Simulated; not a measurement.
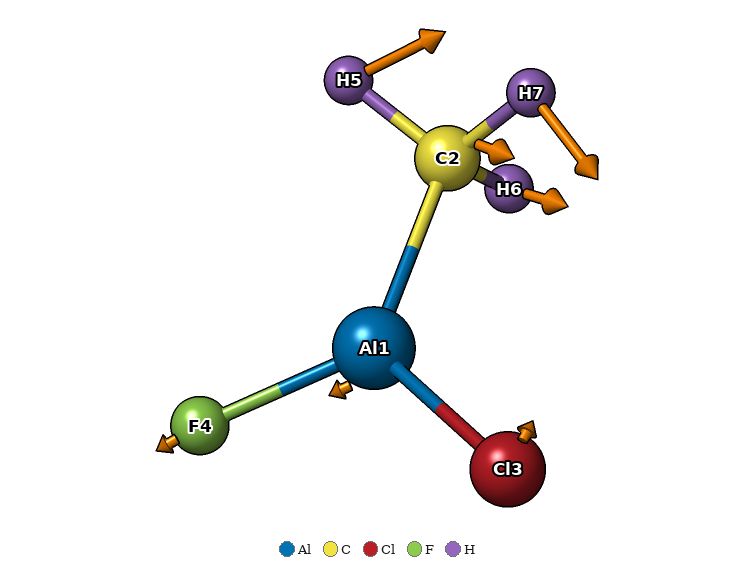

The arrows show one normal mode. Harmonic vibrations computed with RKS PBE0-D4/def2-TZVP at a stationary point of the same level.

### Estimate its harmonic wavenumber.

158 cm⁻¹; it is mode 2 of 15 counted from the lowest.

Cost: the PBE0-D4/def2-TZVP vibrational analysis behind this (7 atoms in its input) took 23 s on one NVIDIA H100 GPU, with 4 threads of AMD EPYC 7R13. The host and GPU were shared, so the time is rough. The program was a development build.
